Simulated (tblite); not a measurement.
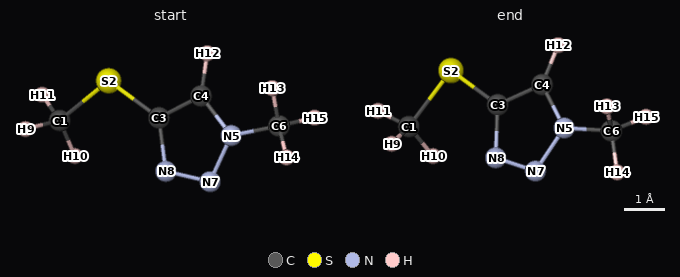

The structure of C$_{4}$H$_{7}$N$_{3}$S before (left) and after (right) a relaxation, at one scale.

The picture is a ball-and-stick view, seen at a tilt.

Computed with GFN2-xTB geometry optimisation, gas phase (tblite 0.8.0). 

> What changed between the two?

After 76 geometry steps the energy has fallen by 14.6 kcal/mol. H9 moves most after the best rigid fit: 0.84 Å. Largest moves by element: H 0.84 Å, N 0.46 Å, S 0.35 Å, C 0.34 Å. Near-neighbour distances that change, for instance: N7–N8 1.348 → 1.281 Å, C1–H11 1.118 → 1.085 Å, S2–C3 1.769 → 1.742 Å, C1–S2 1.789 → 1.814 Å. Bond angles that change, for instance: C1–S2–C3 114.6° → 98.7°, C3–C4–H12 124.2° → 132.2°, C6–N5–N7 129.2° → 121.6°. Among other motions, torsion angles change about N5–C6 by about 30°, C1–S2 by about 25°.

Run time: the GFN2-xTB geometry optimisation behind this (15 atoms in its input) needed 0.51 s (wall time) on one thread of Arm Neoverse V1, with a peak memory of 0.18 GiB. The host was shared with other jobs, which can slow a run.
